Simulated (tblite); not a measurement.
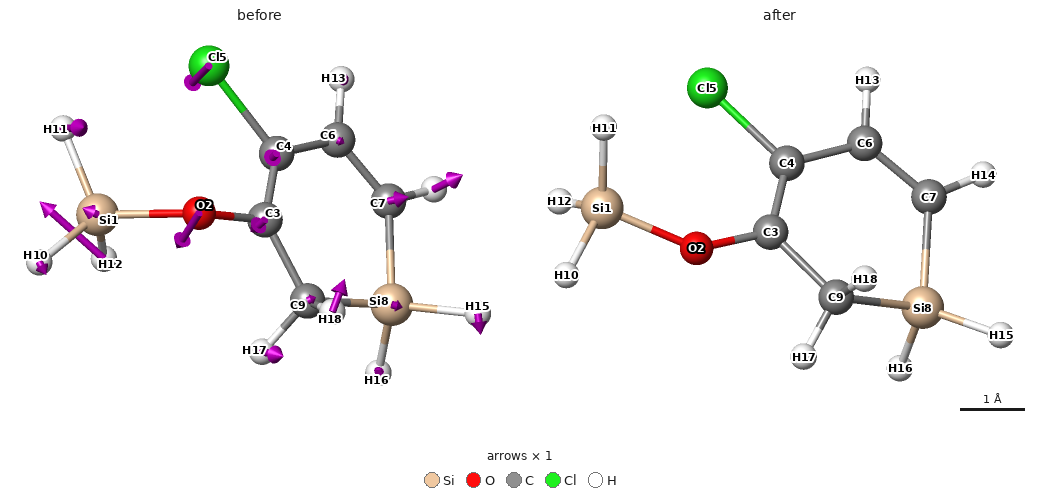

The structure of C5H9ClOSi2 before (left) and after (right) a relaxation, at one scale. The purple arrows give the displacements, at their true length.

The picture is a ball-and-stick view, seen at a tilt.

Theory: GFN2-xTB geometry optimisation, gas phase in tblite 0.8.0. 

What changed between the two?

The atom that moves furthest after the best rigid fit is H12 (1.37 Å). By element the largest moves are H 1.37 Å, Cl 1.04 Å, O 0.97 Å, C 0.44 Å, Si 0.29 Å. Some distances before and after: Si1–O2 1.749 → 1.634 Å, O2–C3 1.429 → 1.334 Å, C3–C4 1.278 → 1.347 Å, Si8–C9 1.842 → 1.902 Å. Bond angles that change, for instance: Si1–O2–C3 113.9° → 140.1°, O2–Si1–H10 110.8° → 97.0°, O2–C3–C4 114.9° → 124.7°. Among other motions, torsion angles change about O2–C3 by about 75°, Si1–O2 by about 35°, Si8–C9 by about 35°. Over 129 geometry steps the energy falls by 1.094 eV. Cost: 4.9 s on 1 thread of Intel(R) Xeon(R) Processor @ 2.50GHz, on a shared host.
